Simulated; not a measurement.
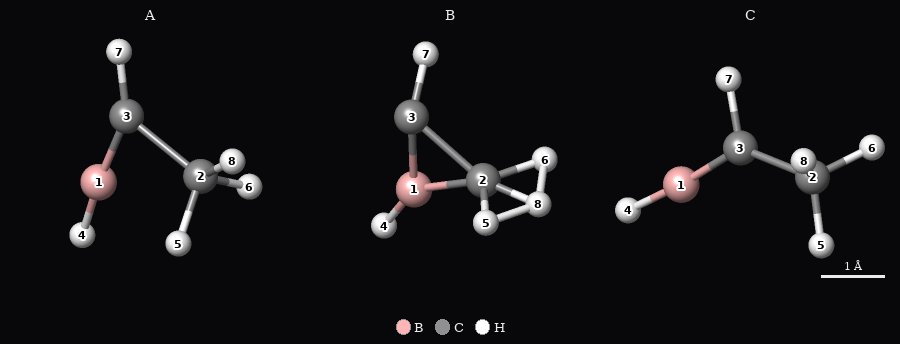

3 geometries from one relaxation of C2H5B, in shuffled order. A ball-and-stick model, seen from a free direction.

Level of theory: RKS PBE-D4/def2-SVP. (force threshold 0.03 eV/Å; at most 250 steps)

Order the frames from highest to lowest energy.

B, A, C. They are steps 0, 6, 14, at +473.1 kJ/mol, +81.6 kJ/mol relative to the last. The atom that moves furthest after the best rigid fit is H8 (1.31 Å). By element the largest moves are H 1.31 Å, C 0.83 Å, B 0.62 Å. Some distances before and after: B1–C2 1.523 → 2.695 Å, H5–H8 0.986 → 1.789 Å, H6–H8 1.039 → 1.782 Å, B1–C3 1.523 → 1.394 Å. Bonds break, among them: B1–C2 (1.52 → 2.69 Å). Bond angles that change, for instance: B1–C3–C2 59.6° → 136.6°, H5–C2–H8 54.7° → 107.4°, H6–C2–H8 57.9° → 106.5°. The energy falls by 473.1 kJ/mol in 14 geometry steps. The largest force component goes from 4.3 to 0.028 eV/Å. Cost: 11 s on 2 threads of Arm Neoverse V2, on a shared host.
